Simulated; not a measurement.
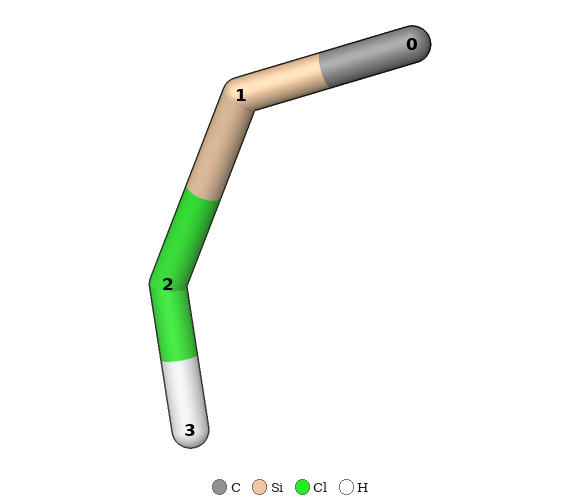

Starting geometry of the run. Atoms are numbered from 0, in the order of the input.

Input file:

```yaml
crystal:
  periodic: [false, false, false]
  atoms:
    - {symbol: C, position_ang: [0.367233, 0.892983, 0.086381]}
    - {symbol: Si, position_ang: [-0.576301, -0.460565, 0.013299]}
    - {symbol: Cl, position_ang: [-0.086438, -2.389249, -0.368562]}
    - {symbol: H, position_ang: [0.843726, -3.339661, -0.348259]}
basis:
  gaussian: {orbitals: def2-SVP}
hamiltonian: {xc: pbe, dispersion: d4}
relax: {f_tol: 0.03, max_steps: 250}
```

It was started with:

```sh
dft run in.yaml --threads 2 --pin off --events-out ev --progress --plain --max-ram 4352MiB
```

What the program printed (its end):

```
mean field -21428.70989474 eV, -787.4905637306 hartree, gradient 1.2e-5 eV, S^2 0.000000; 3 other end points of the search recorded, 0 dependent functions left out
the calculation of the forces begins
reference -21428.70992014 eV, -787.4905646640 hartree; 19, 19 occupied and 36, 36 virtual orbitals, 607 factors
Total energy: -21428.79621903 eV, -787.4937360896 hartree
Atom 0 at     0.445783     1.076115     0.247465 Å, force     0.001365     0.002556     0.000073 eV/Å
Atom 1 at    -0.458626    -0.301155    -0.058639 Å, force    -0.003268     0.000793     0.000473 eV/Å
Atom 2 at    -0.364671    -3.096472    -0.470829 Å, force     0.003156     0.000981    -0.000119 eV/Å
Atom 3 at     0.925734    -2.974980    -0.335138 Å, force    -0.001254    -0.004330    -0.000427 eV/Å
Dipole moment:     0.115377    -0.984958    -0.140885 e Å
```

Time and hardware: the calculation behind this (4 atoms in its input) took 7.5 s of wall time on 2 threads of Arm Neoverse V2. The host was shared, and the program was a development build.
